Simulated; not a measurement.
# The perfect (4,0) SiC nanotube

Wanted: the relaxed geometry and the bands of the (4,0) SiC nanotube.

Program: an electronic-structure code. Level of theory: DFT PBE, plane waves, PAW; relaxation of a wire's period, in the first sound run; inputs show where later runs differ. Results are calculated unless marked as measured.

## 1. The structure

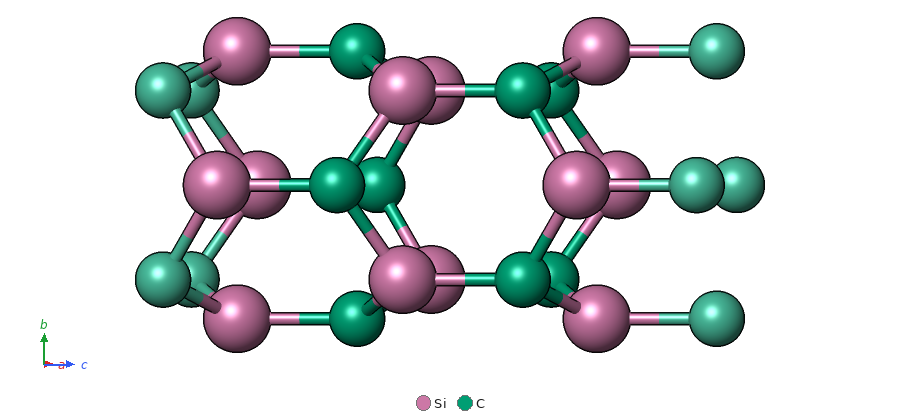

Start, viewed from the side, with the c axis across the page; silicon pink, carbon teal. Some periodic images of atoms are drawn too.

The cell holds 16 atoms: 8 Si and 8 C. Cell: a = 10.748 Å, b = 10.748 Å, c = 5.370 Å, α = 90.0°, β = 90.0°, γ = 90.0°. Vacuum lies along a and b. The structure's axis is c.

As a file:

```cif
data_structure
_symmetry_space_group_name_H-M 'P 1'
_symmetry_Int_Tables_number 1
_cell_length_a 10.7480
_cell_length_b 10.7480
_cell_length_c 5.3700
_cell_angle_alpha 90.000
_cell_angle_beta 90.000
_cell_angle_gamma 90.000
_cell_volume 620.34
loop_
_atom_site_label
_atom_site_type_symbol
_atom_site_fract_x
_atom_site_fract_y
_atom_site_fract_z
_atom_site_occupancy
Si1 Si 0.31634 0.49998 0.00000 1
Si2 Si 0.49998 0.68362 0.00000 1
Si3 Si 0.49998 0.31634 0.00000 1
Si4 Si 0.68362 0.49998 0.00000 1
C5 C 0.31634 0.49998 0.33333 1
C6 C 0.49998 0.68362 0.33333 1
C7 C 0.49998 0.31634 0.33333 1
C8 C 0.68362 0.49998 0.33333 1
Si9 Si 0.37012 0.62983 0.50000 1
Si10 Si 0.37012 0.37012 0.50000 1
Si11 Si 0.62983 0.62983 0.50000 1
Si12 Si 0.62983 0.37012 0.50000 1
C13 C 0.37012 0.62983 0.83333 1
C14 C 0.37012 0.37012 0.83333 1
C15 C 0.62983 0.62983 0.83333 1
C16 C 0.62983 0.37012 0.83333 1
```

## 2. The relaxed wire

Band widths follow the bond lengths, so the wire is relaxed first. The atoms and the third cell vector are free; the box across stays fixed as vacuum. A Fermi-Dirac smearing is set since the result may be a metal. The pressure printed is a third of the stress's trace over the whole box, vacuum included; only the stress along the axis is relaxed.

File input.yaml:

```yaml
crystal:
  lattice:
    - [10.748, 0.0, 0.0]
    - [0.0, 10.748, 0.0]
    - [0.0, 0.0, 5.37]
  atoms:
    - { symbol: Si, position: [0.316337923, 0.499977433, 0.0] }
    - { symbol: Si, position: [0.499977433, 0.683616942, 0.0] }
    - { symbol: Si, position: [0.499977433, 0.316337923, 0.0] }
    - { symbol: Si, position: [0.683616942, 0.499977433, 0.0] }
    - { symbol: C, position: [0.316337923, 0.499977433, 0.333333333] }
    - { symbol: C, position: [0.499977433, 0.683616942, 0.333333333] }
    - { symbol: C, position: [0.499977433, 0.316337923, 0.333333333] }
    - { symbol: C, position: [0.683616942, 0.499977433, 0.333333333] }
    - { symbol: Si, position: [0.37012469, 0.629830175, 0.5] }
    - { symbol: Si, position: [0.37012469, 0.37012469, 0.5] }
    - { symbol: Si, position: [0.629830175, 0.629830175, 0.5] }
    - { symbol: Si, position: [0.629830175, 0.37012469, 0.5] }
    - { symbol: C, position: [0.37012469, 0.629830175, 0.833333333] }
    - { symbol: C, position: [0.37012469, 0.37012469, 0.833333333] }
    - { symbol: C, position: [0.629830175, 0.629830175, 0.833333333] }
    - { symbol: C, position: [0.629830175, 0.37012469, 0.833333333] }
kpoints:
  mp_grid: { grid: [1, 1, 15] }
scf:
  occupations: { method: fermi_dirac, width: 0.05 }
hamiltonian:
  xc: pbe
relax:
  cell: { fix: [a, b, alpha, beta, gamma] }
  max_steps: 45
  f_tol: 0.03
```

Command:

```bash
$ dft run input.yaml --threads 4 --pin off --max-ram 16384MiB --backend cpu --events-out ev --progress --plain --runs-dir out
```

Numbers of over 12 decimals in the logs are rounded to 6 here.

Output:

```text
Engine: dft, aarch64-unknown-linux-gnu
Pseudopotentials: kind: paw
Pseudopotential: Si, paw, valence charge 4, recommended cutoff 420 eV (normal), Si.paw
Pseudopotential: C, paw, valence charge 4, recommended cutoff 420 eV (normal), C.paw
Functional definition: PBE
  parameter kappa = 0.804
  parameter beta = 0.066725
  exchange = pbe_x(kappa = kappa, mu = beta*pi^2/3)
  correlation = pbe_c(beta = beta)
Crystal: 16 atoms, lattice volume = 620.340 Å³
Basis set: ecut = 420 eV, 12069 PW (Γ), exchange–correlation on 144×144×72 points (8 copies of the dense FFT grid, shifted against one another)
Bands: 48, of which v1, the nominal top of the filled ones, is band 32 counted from 1 (31 counted from 0)
Symmetry: 8 space group operations
Space group: P4mm (ITA 99), of the structure as read, at distance tolerance 8.5e-5 Å
k-points: 8 of 15 (time reversal used)
Non-local potential: Si, projectors of the file, l = 0: 2, l = 1: 2, l = 2: 2
Non-local potential: C, projectors of the file, l = 0: 2, l = 1: 2, l = 2: 1
PAW form: soft (Blöchl's): semilocal exchange-correlation on the pseudo side does not see the compensation charge
PAW one-centre angular grid: Si, 110 points (default); XC on 64 Gauss nodes
PAW one-centre angular grid: C, 110 points (default); XC on 64 Gauss nodes
Initial density: superposition of atomic densities (neutral atoms: chi_scale 0, normalization atom), corrected by the library's trained network
Initial wavefunctions: pseudopotential atomic-orbital guess
Functional: x = pbe(κ = 0.804, μ = 0.219515), c = pbe(β = 0.066725)
SCF iter   1: F=—  HF=-7080.882208 eV  |F-HF|=—  |Δ(HF+E_count)|=         —  Δρ=4.40e-3  dr2=1.45e-1  ethr=1.77e-3  ⟨swp⟩=8.5  Hψ=2315  notcnv=0  defer=47
preconditioner: auto → LDOS  [insulator: Δε(μ)=0.191 eV  Ē_g=9.639 eV  σ=0.050 eV  W_gap=0.51  n_scr=78 (ndim 8)  ℏωp=11.9 eV  f_vac=0.555  D(μ)=13.19/eV (n_scr^D=78)  ε∞_Penn≈2.5  β→1.0]
SCF iter   2: F=—  HF=-7080.865875 eV  |F-HF|=—  |Δ(HF+E_count)|=   1.63e-2  Δρ=1.96e-3  dr2=1.64e-2  ethr=2.26e-4  ⟨swp⟩=3.4  Hψ=766  notcnv=0  defer=57
SCF iter   3: F=—  HF=-7080.870716 eV  |F-HF|=—  |Δ(HF+E_count)|=   4.84e-3  Δρ=9.71e-4  dr2=9.38e-3  ethr=2.57e-5  ⟨swp⟩=2.0  Hψ=640  notcnv=0  defer=57
SCF iter   4: F=—  HF=-7080.869236 eV  |F-HF|=—  |Δ(HF+E_count)|=   1.48e-3  Δρ=3.06e-4  dr2=5.70e-4  ethr=1.47e-5  ⟨swp⟩=3.0  Hψ=626  notcnv=0  defer=57
SCF iter   5: F=—  HF=-7080.869320 eV  |F-HF|=—  |Δ(HF+E_count)|=   8.43e-5  Δρ=5.99e-5  dr2=3.51e-5  ethr=8.91e-7  ⟨swp⟩=2.2  Hψ=543  notcnv=0  defer=57
SCF iter   6: F=—  HF=-7080.870108 eV  |F-HF|=—  |Δ(HF+E_count)|=   7.88e-4  Δρ=1.96e-5  dr2=3.60e-6  ethr=5.48e-8  ⟨swp⟩=2.0  Hψ=588  notcnv=0  defer=57
SCF iter   7: F=—  HF=-7080.870109 eV  |F-HF|=—  |Δ(HF+E_count)|=   4.57e-7  Δρ=7.70e-6  dr2=7.00e-7  ethr=5.63e-9  ⟨swp⟩=2.0  Hψ=569  notcnv=0  defer=57
SCF iter   8: F=-7080.870109 eV  HF=-7080.870109 eV  |F-HF|=2.41e-8  |Δ(HF+E_count)|=   4.61e-8  Δρ=2.24e-6  dr2=5.43e-8  ethr=1.56e-10  ⟨swp⟩=4.0  Hψ=1667  notcnv=0
SCF 1 converged in 8 iterations: F = -7080.870109 eV  dr2 = 5.43e-8
  greatest PAW one-centre occupation: 0.662 electrons in one spin orbital (limit 2), on the C atom at site 15 (counted from 0), in its partial waves of l = 0
relax step   1: F+E_penalty+E_count = -7080.87010853 eV  Δ(F+E_penalty+E_count) = +0.000e0 eV  max|allowed force component| = 2.155e0 eV/Å  Δτ_max = 0.0000 Å  P = +3.716 GPa  Ω = 620.340 Å³  fix = [a, b, alpha, beta, gamma]  reactions: a +5.035, b +5.035 GPa  (8 SCF iters, dr2 threshold 1.00e-7 eV, accepted)
Crystal: 16 atoms, lattice volume = 612.941 Å³
Basis set: ecut = 420 eV, 11901 PW (Γ), exchange–correlation on 144×144×72 points (8 copies of the dense FFT grid, shifted against one another)
Initial density: handed on by an earlier stage of this run
Initial wavefunctions: those handed on with the density
iter 1 solved again at ethr=2.59e-3 eV; its pass at ethr=3.10e-3 eV (dr2=1.66e0 eV) is discarded
SCF iter   1: F=—  HF=-7082.749167 eV  |F-HF|=—  |Δ(HF+E_count)|=         —  Δρ=1.26e-2  dr2=1.65e0  ethr=2.59e-3  ⟨swp⟩=2.4  Hψ=1693  notcnv=0
preconditioner: auto → LDOS  [metal: Δε(μ)=0.145 eV  Ē_g=9.576 eV  σ=0.050 eV  W_gap=0.48  n_scr=78 (ndim 8)  ℏωp=12.0 eV  f_vac=0.540  D(μ)=10.58/eV (n_scr^D=70)  β→1.0]
SCF iter   2: F=—  HF=-7082.364381 eV  |F-HF|=—  |Δ(HF+E_count)|=   3.85e-1  Δρ=7.76e-3  dr2=5.33e-1  ethr=2.58e-3  ⟨swp⟩=3.6  Hψ=894  notcnv=0  defer=1
SCF iter   3: F=—  HF=-7082.268995 eV  |F-HF|=—  |Δ(HF+E_count)|=   9.54e-2  Δρ=1.04e-3  dr2=1.12e-2  ethr=8.33e-4  ⟨swp⟩=3.0  Hψ=780  notcnv=0  defer=23
SCF iter   4: F=—  HF=-7082.269202 eV  |F-HF|=—  |Δ(HF+E_count)|=   2.08e-4  Δρ=3.28e-4  dr2=1.08e-3  ethr=1.74e-5  ⟨swp⟩=2.0  Hψ=720  notcnv=0  defer=30
SCF iter   5: F=—  HF=-7082.269805 eV  |F-HF|=—  |Δ(HF+E_count)|=   6.02e-4  Δρ=7.56e-5  dr2=5.62e-5  ethr=1.69e-6  ⟨swp⟩=2.9  Hψ=674  notcnv=0  defer=30
SCF iter   6: F=—  HF=-7082.269826 eV  |F-HF|=—  |Δ(HF+E_count)|=   2.09e-5  Δρ=2.16e-5  dr2=2.99e-6  ethr=8.78e-8  ⟨swp⟩=2.6  Hψ=644  notcnv=0  defer=30
SCF iter   7: F=-7082.269827 eV  HF=-7082.269827 eV  |F-HF|=1.66e-7  |Δ(HF+E_count)|=   1.25e-6  Δρ=5.92e-6  dr2=3.76e-7  ethr=2.50e-9  ⟨swp⟩=5.0  Hψ=1405  notcnv=0
SCF 2 converged in 7 iterations: F = -7082.269827 eV  dr2 = 3.76e-7
  greatest PAW one-centre occupation: 0.654 electrons in one spin orbital (limit 2), on the C atom at site 15 (counted from 0), in its partial waves of l = 0
relax step   2: F+E_penalty+E_count = -7082.26982674 eV  Δ(F+E_penalty+E_count) = -1.400e0 eV  max|allowed force component| = 9.729e-1 eV/Å  Δτ_max = 0.1230 Å  P = +1.339 GPa  Ω = 612.941 Å³  energy of the carried Pulay correction = +3.317e-3 eV  fix = [a, b, alpha, beta, gamma]  reactions: a +1.903, b +1.903 GPa  (7 SCF iters, dr2 threshold 1.60e-6 eV, accepted)
Crystal: 16 atoms, lattice volume = 602.776 Å³
Basis set: ecut = 420 eV, 11725 PW (Γ), exchange–correlation on 144×144×72 points (8 copies of the dense FFT grid, shifted against one another)
SCF iter   1: F=—  HF=-7083.015860 eV  |F-HF|=—  |Δ(HF+E_count)|=         —  Δρ=1.31e-2  dr2=2.10e0  ethr=3.10e-3  ⟨swp⟩=5.6  Hψ=1382  notcnv=0  defer=28
preconditioner: auto → LDOS  [metal: Δε(μ)=0.101 eV  Ē_g=9.713 eV  σ=0.050 eV  W_gap=0.41  n_scr=78 (ndim 8)  ℏωp=12.1 eV  f_vac=0.543  D(μ)=7.49/eV (n_scr^D=38)  β→1.0]
SCF iter   2: F=—  HF=-7082.576933 eV  |F-HF|=—  |Δ(HF+E_count)|=   4.39e-1  Δρ=7.26e-3  dr2=5.17e-1  ethr=3.10e-3  ⟨swp⟩=3.0  Hψ=762  notcnv=0  defer=60
SCF iter   3: F=—  HF=-7082.502852 eV  |F-HF|=—  |Δ(HF+E_count)|=   7.41e-2  Δρ=9.90e-4  dr2=1.18e-2  ethr=8.08e-4  ⟨swp⟩=3.0  Hψ=616  notcnv=0  defer=60
SCF iter   4: F=—  HF=-7082.502029 eV  |F-HF|=—  |Δ(HF+E_count)|=   8.23e-4  Δρ=2.91e-4  dr2=8.53e-4  ethr=1.84e-5  ⟨swp⟩=2.0  Hψ=624  notcnv=0  defer=60
SCF iter   5: F=—  HF=-7082.502980 eV  |F-HF|=—  |Δ(HF+E_count)|=   9.51e-4  Δρ=9.17e-5  dr2=1.21e-4  ethr=1.33e-6  ⟨swp⟩=2.4  Hψ=584  notcnv=0  defer=60
SCF iter   6: F=—  HF=-7082.502970 eV  |F-HF|=—  |Δ(HF+E_count)|=   1.01e-5  Δρ=3.23e-5  dr2=9.20e-6  ethr=1.89e-7  ⟨swp⟩=2.5  Hψ=559  notcnv=0  defer=60
SCF iter   7: F=-7082.502972 eV  HF=-7082.502972 eV  |F-HF|=3.07e-7  |Δ(HF+E_count)|=   2.32e-6  Δρ=1.14e-5  dr2=1.09e-6  ethr=2.50e-9  ⟨swp⟩=5.0  Hψ=1449  notcnv=0
SCF 3 converged in 7 iterations: F = -7082.502972 eV  dr2 = 1.09e-6
  greatest PAW one-centre occupation: 0.657 electrons in one spin orbital (limit 2), on the C atom at site 15 (counted from 0), in its partial waves of l = 0
relax step   3: F+E_penalty+E_count = -7082.50297178 eV  Δ(F+E_penalty+E_count) = -2.331e-1 eV  max|allowed force component| = 3.928e-1 eV/Å  Δτ_max = 0.1342 Å  P = +0.242 GPa  Ω = 602.776 Å³  energy of the carried Pulay correction = +7.940e-3 eV  fix = [a, b, alpha, beta, gamma]  reactions: a -0.014, b -0.014 GPa  (7 SCF iters, dr2 threshold 1.60e-6 eV, accepted)
[...]
relax step   4: F+E_penalty+E_count = -7082.62918051 eV  Δ(F+E_penalty+E_count) = -1.262e-1 eV  max|allowed force component| = 6.866e-2 eV/Å  Δτ_max = 0.0481 Å  P = +0.025 GPa  Ω = 609.880 Å³  energy of the carried Pulay correction = +4.702e-3 eV  fix = [a, b, alpha, beta, gamma]  reactions: a +0.170, b +0.170 GPa  (6 SCF iters, dr2 threshold 1.60e-6 eV, accepted)
[...]
relax step   5: F+E_penalty+E_count = -7082.63197475 eV  Δ(F+E_penalty+E_count) = -2.794e-3 eV  max|allowed force component| = 2.959e-2 eV/Å  Δτ_max = 0.0048 Å  P = +0.038 GPa  Ω = 608.644 Å³  energy of the carried Pulay correction = +5.262e-3 eV  fix = [a, b, alpha, beta, gamma]  reactions: a +0.070, b +0.070 GPa  (5 SCF iters, dr2 threshold 2.95e-7 eV, accepted)
Initial wavefunctions: pseudopotential atomic-orbital guess (no wavefunctions were taken with the density)
iter 1 solved again at ethr=8.30e-8 eV; its pass at ethr=3.10e-3 eV (dr2=5.31e-5 eV) is discarded
SCF iter   1: F=—  HF=-7082.626660 eV  |F-HF|=—  |Δ(HF+E_count)|=         —  Δρ=4.60e-5  dr2=2.05e-6  ethr=8.30e-8  ⟨swp⟩=8.4  Hψ=4174  notcnv=0  defer=6
preconditioner: auto → LDOS  [insulator: Δε(μ)=0.172 eV  Ē_g=9.701 eV  σ=0.050 eV  W_gap=0.51  n_scr=78 (ndim 8)  ℏωp=12.0 eV  f_vac=0.544  D(μ)=10.55/eV (n_scr^D=70)  ε∞_Penn≈2.5  β→1.0]
SCF iter   2: F=—  HF=-7082.627400 eV  |F-HF|=—  |Δ(HF+E_count)|=   7.41e-4  Δρ=7.78e-6  dr2=3.44e-7  ethr=3.21e-9  ⟨swp⟩=2.8  Hψ=771  notcnv=0  defer=2
SCF iter   3: F=—  HF=-7082.627400 eV  |F-HF|=—  |Δ(HF+E_count)|=   4.07e-8  Δρ=2.08e-6  dr2=2.47e-8  ethr=5.38e-10  ⟨swp⟩=2.0  Hψ=624  notcnv=0  defer=2
SCF iter   4: F=—  HF=-7082.627400 eV  |F-HF|=—  |Δ(HF+E_count)|=   5.44e-9  Δρ=5.64e-7  dr2=2.65e-9  ethr=3.87e-11  ⟨swp⟩=2.1  Hψ=593  notcnv=0  defer=2
SCF iter   5: F=—  HF=-7082.627400 eV  |F-HF|=—  |Δ(HF+E_count)|=   1.10e-9  Δρ=2.30e-7  dr2=4.38e-10  ethr=4.14e-12  ⟨swp⟩=2.5  Hψ=577  notcnv=0  defer=2
SCF iter   6: F=-7082.627400 eV  HF=-7082.627400 eV  |F-HF|=7.28e-12  |Δ(HF+E_count)|=  6.00e-11  Δρ=5.56e-8  dr2=3.38e-11  ethr=1.00e-12  ⟨swp⟩=5.0  Hψ=1396  notcnv=0
SCF 6 converged in 6 iterations: F = -7082.627400 eV  dr2 = 3.38e-11
relax step   6: F+E_penalty+E_count = -7082.62740012 eV  Δ(F+E_penalty+E_count) = +4.575e-3 eV  max|allowed force component| = 2.956e-2 eV/Å  Δτ_max = 0.0000 Å  P = +0.030 GPa  Ω = 608.644 Å³  fix = [a, b, alpha, beta, gamma]  reactions: a +0.068, b +0.068 GPa  stress off target by 4.65e-2 GPa on what of the cell is left free  SCF on the basis re-selected at this cell (its energy is not comparable with the rows above)  (6 SCF iters)
basis re-selected at this cell: Δ(F+E_penalty+E_count) = +4.575e-3 eV, ΔP = -0.008 GPa vs the last step (what re-selecting the basis moved, of the pressure what is left beyond the Pulay correction that the steps carried, after the strain that the cell walked since its last selection, with what the two solves' SCF thresholds leave and, on support functions, any second-order correction that the steps lacked; it is no m [...]
SCF converged after 6 iterations
Free energy (F): -7082.627400 eV
Harris-Foulkes:  -7082.627400 eV  (|F-HF|=7.28e-12)
Internal energy: -7082.538525 eV  (E = F + TS)
E sigma→0 (E₀):  -7082.582963 eV
Entropy (-TS):   -0.088875 eV (-5.555 meV/atom)
Fermi energy:    -1.268565 eV
--- Per-component energies (eV) ---
  E_band       = -440.303207
  E_kinetic    = 1049.296754
  E_local      = -7979.364718  (includes V_loc(G=0)·N_el)
  E_nonlocal   = 419.407954
  E_hartree    = 3495.911549
  E_xc         = -826.413713
  E_vxc        = -850.282611  (∫ρ·V_xc dr)
  E_paw        = -4894.613533  (= ΣΔE_a)
  E_vpaw       = -71.183522  (= ΣTr[D̂ρ^β])
  E_aug_tail   = 0.000113  (compensation charges beyond the density's cutoff)
  E_ewald      = 1653.237069
  E_smearing   = -0.088875  (= −TS)
  E_closure    = -0.000000  (closes the sum)
  Σ components = -7082.627400   (vs F -7082.627400, Δ=0.00e0)
--- Forces (eV/Å), atoms counted from 1 ---
  atom   1  Si    -0.00944261    -0.00000000     0.02799593
  atom   2  Si     0.00000000     0.00944261     0.02799593
  atom   3  Si     0.00000000    -0.00944261     0.02799593
  atom   4  Si     0.00944261    -0.00000000     0.02799593
  atom   5  C     -0.01451718     0.00000000    -0.02899558
  atom   6  C     -0.00000000     0.01451718    -0.02899558
  atom   7  C     -0.00000000    -0.01451718    -0.02899558
  atom   8  C      0.01451718     0.00000000    -0.02899558
  atom   9  Si    -0.00753718     0.00753718     0.02956461
  atom  10  Si    -0.00753718    -0.00753718     0.02956461
  atom  11  Si     0.00753718     0.00753718     0.02956461
  atom  12  Si     0.00753718    -0.00753718     0.02956461
  atom  13  C     -0.01081505     0.01081505    -0.02855831
  atom  14  C     -0.01081505    -0.01081505    -0.02855831
  atom  15  C      0.01081505     0.01081505    -0.02855831
  atom  16  C      0.01081505    -0.01081505    -0.02855831
  max |Σ_I F_I| component: 2.66e-5 eV/Å
--- Stress (GPa, compression-positive) ---
        0.068280      -0.000000       0.000000
       -0.000000       0.068280       0.000000
        0.000000       0.000000      -0.046490
  P = ⅓ Tr σ = 0.0300 GPa (0.300 kbar)
--- Relaxed structure (5 steps of the walk, 5 accepted, 1 SCFs on fresh bases) ---
  F+E_penalty+E_count = -7082.62740012 eV   max|allowed force component| = 2.956e-2 eV/Å   (the final SCF, on the basis selected at the relaxed cell)
  cell:  # Å, volume = 608.6444 Å³
    - [10.748, 0.0, 0]
    - [0.0, 10.748, 0.0]
    - [0, 0.0, 5.268759]
  atoms:
    - { symbol: Si, position: [0.316319, 0.499977, -0.00175794] }
    - { symbol: Si, position: [0.499977, 0.683636, -0.00175794] }
    - { symbol: Si, position: [0.499977, 0.316319, -0.00175794] }
    - { symbol: Si, position: [0.683636, 0.499977, -0.00175794] }
    - { symbol: C, position: [0.296451, 0.499977, 0.335497] }
    - { symbol: C, position: [0.499977, 0.703503, 0.335497] }
    - { symbol: C, position: [0.499977, 0.296451, 0.335497] }
    - { symbol: C, position: [0.703503, 0.499977, 0.335497] }
    - { symbol: Si, position: [0.370349, 0.629606, 0.497618] }
    - { symbol: Si, position: [0.370349, 0.370349, 0.497618] }
    - { symbol: Si, position: [0.629606, 0.629606, 0.497618] }
    - { symbol: Si, position: [0.629606, 0.370349, 0.497618] }
    - { symbol: C, position: [0.356420, 0.643535, 0.835310] }
    - { symbol: C, position: [0.356420, 0.356420, 0.835310] }
    - { symbol: C, position: [0.643535, 0.643535, 0.835310] }
    - { symbol: C, position: [0.643535, 0.356420, 0.835310] }
```

Elapsed: 32 s, on 4 threads of Arm Neoverse V1, shared host; peak memory 1 GiB; 1.9 min of CPU time.

Relaxation path:

| step | energy less that of the first step (eV) | largest force component (eV/Å) | pressure (GPa) | volume (Å³) |
| --- | --- | --- | --- | --- |
| 1 | 0.0000 | 2.1554 | 3.72 | 620.34 |
| 2 | -1.3997 | 0.9729 | 1.34 | 612.94 |
| 3 | -1.6329 | 0.3928 | 0.24 | 602.78 |
| 4 | -1.7591 | 0.0687 | 0.03 | 609.88 |
| 5 | -1.7619 | 0.0296 | 0.04 | 608.64 |
| 6* | -1.7573 | 0.0296 | 0.03 | 608.64 |

Relaxation steps marked * repeat the geometry before them on a plane-wave basis chosen anew for their cell, so energy and pressure can jump there.

The run keeps the 8 symmetry operations that it works with, so distortions that break them were not tested.

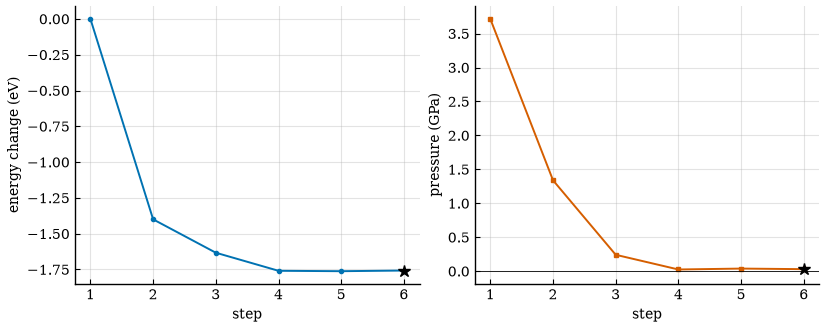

Energy and pressure along the relaxation. Stars mark steps on a basis chosen anew.

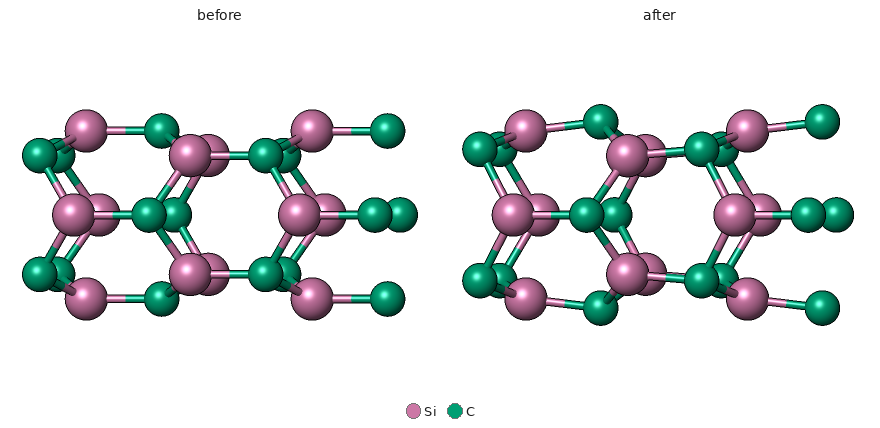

Before and after, at one scale.

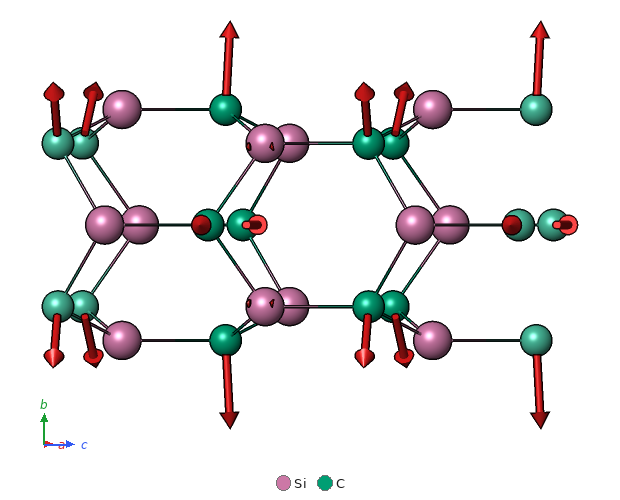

Displacements in the relaxation, exaggerated, measured against the changing cell; the longest in the cell stands for 0.21 Å. Some periodic images of atoms are drawn too.

| cell as run | before | after | change |
| --- | --- | --- | --- |
| c (Å) | 5.370 | 5.269 | -1.9 % |

The atoms that moved most (Å, along periodic axes as changes of fractional coordinates times the final cell, across vacuum about the mean position):

| atom | dx | dy | dz | length |
| --- | --- | --- | --- | --- |
| C8 | 0.214 | 0.000 | 0.011 | 0.214 |
| C6 | 0.000 | 0.214 | 0.011 | 0.214 |
| C7 | 0.000 | -0.214 | 0.011 | 0.214 |
| C5 | -0.214 | 0.000 | 0.011 | 0.214 |
| C15 | 0.147 | 0.147 | 0.010 | 0.209 |
| C13 | -0.147 | 0.147 | 0.010 | 0.209 |
| C16 | 0.147 | -0.147 | 0.010 | 0.209 |
| C14 | -0.147 | -0.147 | 0.010 | 0.209 |

This step gave:

```
energy at zero smearing    : -7082.5830 eV
cell length along the wire : 5.269 Å
```

The cell's length comes to 5.269 Å with spin left out.

[end of part 1 of 3]

[Logs are printed without paths, hosts, clocks, repeated set-up lines and the standing remarks that a program may print on its own settings, such as how far it seeks lower states.]

[Hosts, paths, dates, database ids (printed as entryN), source tags and the programs' standing remarks are cut or masked in the printed files.]
